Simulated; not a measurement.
Geometry relaxation, with input and output: C3H11AlFN (part 2 of 2)

Continued. System: C3H11AlFN, SMILES C[NH2+][Al-]([CH3])([CH3])[F]. Method: RKS PBE-D4/def2-SVP. The geometry: force-field start.

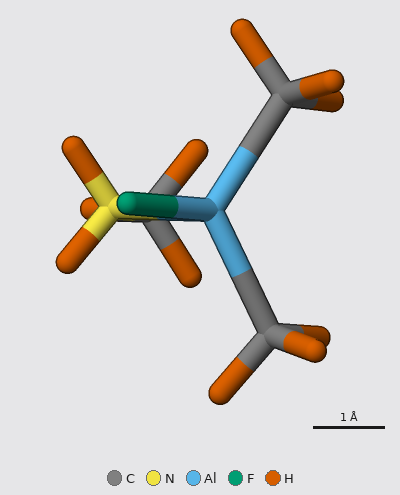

Fig. 1: The geometry at step 5 of the log (stick view, seen at a tilt).

Trajectory as extended XYZ, continued
```
17
Properties=species:S:1:pos:R:3:forces:R:3 step=2 energy=-14077.08308
C     0.1300   -1.9475   -0.3927   -0.5913   0.7285   0.1377
N    -0.1169   -0.7396   -1.2565    0.0794  -1.1198   0.1059
Al   -0.1314    0.9645   -0.2557    0.1595   1.6647  -0.4234
C     1.7151    1.0927    0.5558   -1.4522  -0.1221   0.1989
C    -1.6296    0.8085    1.0227    0.4367   0.0524   0.0180
F    -0.4521    2.1017   -1.6016    0.3191  -1.1153   1.0630
H     1.1001   -1.8201    0.1134    0.1212  -0.0268   0.0481
H     0.1214   -2.8632   -0.9954    0.0383  -0.3694  -0.0937
H    -0.6717   -1.9937    0.3905    0.3518   0.0033  -0.3492
H    -1.0227   -0.8573   -1.7363    0.0769   0.0814  -0.1491
H     0.6158   -0.7056   -1.9806   -0.1078   0.0951  -0.1473
H     1.7515    0.4981    1.5000    0.1622   0.0550  -0.1802
H     2.5460    0.8286   -0.0998    0.5544   0.0146  -0.2397
H     1.7580    2.1578    0.8558    0.3791   0.1194   0.0010
H    -1.8482    1.8448    1.3529   -0.1454   0.0436   0.0794
H    -1.3168    0.2510    1.9343   -0.1487  -0.0162  -0.0353
H    -2.5675    0.3788    0.6337   -0.2333  -0.0885  -0.0342
17
Properties=species:S:1:pos:R:3:forces:R:3 step=3 energy=-14077.22623
C     0.1208   -1.9555   -0.3996    0.0023   0.3101  -0.2410
N    -0.1180   -0.7496   -1.2498    0.0575  -0.7013   0.1302
Al   -0.1189    0.9989   -0.2110   -0.2398   0.9410  -0.9301
C     1.7030    1.1230    0.5463   -0.0584   0.0973   0.1446
C    -1.6495    0.8220    1.0346    0.1177   0.0635   0.0073
F    -0.4144    2.0205   -1.6323    0.1978  -0.7360   0.9999
H     1.0955   -1.8345    0.1086    0.0182  -0.0503  -0.0055
H     0.1145   -2.8947   -0.9881    0.0297  -0.0066   0.0223
H    -0.6633   -2.0027    0.3753   -0.0728  -0.0049   0.0562
H    -1.0202   -0.8517   -1.7410    0.0478   0.1118  -0.0237
H     0.6023   -0.7020   -1.9877   -0.0657   0.0880  -0.0039
H     1.8036    0.4942    1.4599    0.0602  -0.0155  -0.0510
H     2.5573    0.8877   -0.1274   -0.0922   0.0448   0.0141
H     1.8442    2.1728    0.9003    0.0786  -0.1133  -0.0802
H    -1.9020    1.8425    1.4007   -0.0616  -0.0416   0.0201
H    -1.3879    0.2305    1.9404   -0.0449  -0.0023  -0.0240
H    -2.5858    0.3984    0.6113    0.0254   0.0155  -0.0353
17
Properties=species:S:1:pos:R:3:forces:R:3 step=4 energy=-14077.28019
C     0.1310   -2.0277   -0.4138    0.0239   0.2736   0.0657
N    -0.1066   -0.7771   -1.1814    0.0424  -0.3810   0.0532
Al   -0.1270    1.0477   -0.2155   -0.0079   0.0639   0.1527
C     1.6963    1.1712    0.5441   -0.0059   0.0675  -0.0285
C    -1.6608    0.8784    1.0292    0.0453   0.0272  -0.0985
F    -0.4139    1.9887   -1.6243    0.0219  -0.1452   0.0817
H     1.1118   -1.9545    0.0951   -0.0271  -0.0011  -0.0207
H     0.1182   -2.9322   -1.0543    0.0039   0.0071  -0.0198
H    -0.6476   -2.1255    0.3652   -0.0211   0.0141   0.0126
H    -1.0022   -0.8489   -1.6794   -0.1862   0.0418  -0.0903
H     0.5979   -0.6974   -1.9248    0.1391   0.0756  -0.1450
H     1.8349    0.4832    1.4068    0.0266  -0.0094   0.0012
H     2.5315    0.9876   -0.1691   -0.0692   0.0141   0.0131
H     1.8494    2.1984    0.9468    0.0413  -0.0483  -0.0104
H    -1.8908    1.8776    1.4588   -0.0362  -0.0027   0.0367
H    -1.4368    0.2142    1.8920   -0.0092  -0.0083   0.0149
H    -2.6042    0.5157    0.5651    0.0184   0.0110  -0.0184
17
Properties=species:S:1:pos:R:3:forces:R:3 step=5 energy=-14077.29722
C     0.1300   -1.9922   -0.3976   -0.0160   0.0548  -0.0460
N    -0.1096   -0.7734   -1.2024    0.0316  -0.1410   0.0659
Al   -0.1237    1.0391   -0.1922    0.0004  -0.0049   0.0490
C     1.7072    1.1624    0.5459    0.0273   0.0053   0.0192
C    -1.6699    0.8672    1.0283   -0.0171  -0.0151   0.0048
F    -0.4134    1.9460   -1.6147   -0.0003   0.0601  -0.0422
H     1.1089   -1.9019    0.1108   -0.0089   0.0049  -0.0038
H     0.1235   -2.9146   -1.0137    0.0050  -0.0189   0.0354
H    -0.6527   -2.0696    0.3811    0.0081   0.0036  -0.0078
H    -1.0102   -0.8442   -1.6990   -0.0265   0.0357   0.0014
H     0.5999   -0.6916   -1.9458    0.0163   0.0406  -0.0084
H     1.8760    0.4608    1.3939    0.0070   0.0170  -0.0299
H     2.5125    0.9811   -0.2003   -0.0283   0.0034   0.0007
H     1.8901    2.1816    0.9550   -0.0038  -0.0380  -0.0187
H    -1.9173    1.8533    1.4807    0.0035  -0.0264  -0.0072
H    -1.4701    0.1804    1.8809   -0.0196   0.0093  -0.0087
H    -2.6001    0.5152    0.5293    0.0214   0.0095  -0.0036
17
Properties=species:S:1:pos:R:3:forces:R:3 step=6 energy=-14077.30086
C     0.1310   -1.9808   -0.3828    0.0110  -0.0064  -0.0349
N    -0.1081   -0.7717   -1.1970   -0.0008  -0.0146  -0.0173
Al   -0.1233    1.0441   -0.1846   -0.0118  -0.0132   0.0093
C     1.7130    1.1556    0.5356    0.0807  -0.0025   0.0256
C    -1.6793    0.8572    1.0208   -0.0369  -0.0199   0.0258
F    -0.4078    1.9653   -1.6007   -0.0034   0.0270  -0.0136
H     1.1089   -1.8833    0.1258   -0.0027   0.0008   0.0020
H     0.1270   -2.9143   -0.9833   -0.0006   0.0155   0.0173
H    -0.6512   -2.0494    0.3963   -0.0086  -0.0001   0.0110
H    -1.0111   -0.8367   -1.6921    0.0185   0.0042   0.0199
H     0.6023   -0.6843   -1.9404   -0.0141   0.0010   0.0272
H     1.9039    0.4375    1.3651   -0.0067   0.0201  -0.0313
H     2.5012    0.9884   -0.2331   -0.0384   0.0052   0.0142
H     1.9092    2.1661    0.9591   -0.0118  -0.0278  -0.0163
H    -1.9279    1.8329    1.4946    0.0048  -0.0234  -0.0147
H    -1.5027    0.1472    1.8603   -0.0074   0.0198  -0.0299
H    -2.6039    0.5256    0.4968    0.0282   0.0144   0.0057
17
Properties=species:S:1:pos:R:3:forces:R:3 step=7 energy=-14077.30219
C     0.1321   -1.9714   -0.3686   -0.0021  -0.0201   0.0054
N    -0.1074   -0.7679   -1.1883   -0.0061   0.0388  -0.0298
Al   -0.1227    1.0486   -0.1765    0.0041  -0.0129   0.0009
C     1.7229    1.1504    0.5261    0.0182  -0.0109   0.0220
C    -1.6899    0.8479    1.0125   -0.0168  -0.0107   0.0283
F    -0.4045    1.9831   -1.5851   -0.0041   0.0089  -0.0051
H     1.1094   -1.8702    0.1402    0.0016  -0.0006   0.0025
H     0.1286   -2.9089   -0.9618   -0.0009   0.0043   0.0004
H    -0.6505   -2.0352    0.4113    0.0033  -0.0024   0.0003
H    -1.0109   -0.8319   -1.6819    0.0136  -0.0093   0.0103
H     0.6037   -0.6794   -1.9304   -0.0077  -0.0117   0.0126
H     1.9307    0.4175    1.3378   -0.0037   0.0168  -0.0208
H     2.4914    0.9964   -0.2639   -0.0132   0.0037   0.0070
H     1.9266    2.1534    0.9614   -0.0020  -0.0090  -0.0070
H    -1.9378    1.8137    1.5054    0.0006  -0.0133  -0.0074
H    -1.5322    0.1161    1.8367   -0.0053   0.0193  -0.0257
H    -2.6082    0.5375    0.4654    0.0206   0.0090   0.0058
17
Properties=species:S:1:pos:R:3:forces:R:3 step=8 energy=-14077.30237
C     0.1328   -1.9712   -0.3657    0.0037  -0.0102   0.0060
N    -0.1067   -0.7680   -1.1869   -0.0056   0.0215  -0.0060
Al   -0.1225    1.0483   -0.1745    0.0013   0.0086   0.0047
C     1.7244    1.1500    0.5249    0.0057  -0.0075   0.0012
C    -1.6921    0.8480    1.0119   -0.0049  -0.0086   0.0050
F    -0.4049    1.9890   -1.5793   -0.0006  -0.0053   0.0002
H     1.1103   -1.8698    0.1428    0.0005   0.0000  -0.0003
H     0.1289   -2.9091   -0.9580   -0.0005   0.0031  -0.0028
H    -0.6490   -2.0346    0.4147   -0.0015   0.0006   0.0007
H    -1.0101   -0.8341   -1.6798    0.0015  -0.0054   0.0012
H     0.6042   -0.6819   -1.9288    0.0002  -0.0053   0.0025
H     1.9390    0.4136    1.3306   -0.0010   0.0034  -0.0046
H     2.4871    1.0018   -0.2714   -0.0005   0.0011   0.0028
H     1.9289    2.1512    0.9629   -0.0029  -0.0003  -0.0018
H    -1.9385    1.8105    1.5110    0.0034  -0.0021  -0.0041
H    -1.5427    0.1087    1.8297   -0.0014   0.0042  -0.0070
H    -2.6080    0.5470    0.4565    0.0024   0.0022   0.0023
```

The run was set up as follows.

Input
```yaml
crystal:
  periodic: [false, false, false]
  atoms:
    - {symbol: C, position_ang: [0.151600, -1.983400, -0.395400]}
    - {symbol: N, position_ang: [-0.125200, -0.799000, -1.291400]}
    - {symbol: Al, position_ang: [-0.161300, 0.866600, -0.335800]}
    - {symbol: C, position_ang: [1.699300, 1.130500, 0.581700]}
    - {symbol: C, position_ang: [-1.578600, 0.833900, 1.022300]}
    - {symbol: F, position_ang: [-0.409600, 2.239700, -1.470500]}
    - {symbol: H, position_ang: [1.115300, -1.850800, 0.104800]}
    - {symbol: H, position_ang: [0.139000, -2.860100, -1.008700]}
    - {symbol: H, position_ang: [-0.699500, -1.991800, 0.397100]}
    - {symbol: H, position_ang: [-1.038300, -0.916100, -1.750400]}
    - {symbol: H, position_ang: [0.625100, -0.771400, -1.990400]}
    - {symbol: H, position_ang: [1.674900, 0.512300, 1.524600]}
    - {symbol: H, position_ang: [2.392700, 0.832100, -0.112400]}
    - {symbol: H, position_ang: [1.726800, 2.201400, 0.866600]}
    - {symbol: H, position_ang: [-1.810500, 1.864600, 1.358200]}
    - {symbol: H, position_ang: [-1.244100, 0.285900, 1.938300]}
    - {symbol: H, position_ang: [-2.476500, 0.405200, 0.601800]}
basis:
  gaussian: {orbitals: def2-SVP}
hamiltonian: {xc: pbe, dispersion: d4}
relax: {f_tol: 0.03, max_steps: 200}
```

Command:
```bash
dft run in.yaml --threads 4 --pin off --events-out ev --progress --plain --max-ram 11315MiB
```

Key numbers

| quantity | value |
| --- | --- |
| outcome | converged |
| total energy | −14077.3024 eV |
| mean-field energy | −14076.9704 eV |
| dispersion energy | −0.3320 eV |
| SCF solution under orbital rotations | stable |
| largest force (length of the vector) at the end | 0.023 eV/Å |
| dipole moment | 5.42 D |
| hardware | 4 threads of Arm Neoverse V2, 23 GiB of memory available, shared host |
| wall time | 15 s (CPU time 53 s) |
| peak memory | 0.2 GiB |
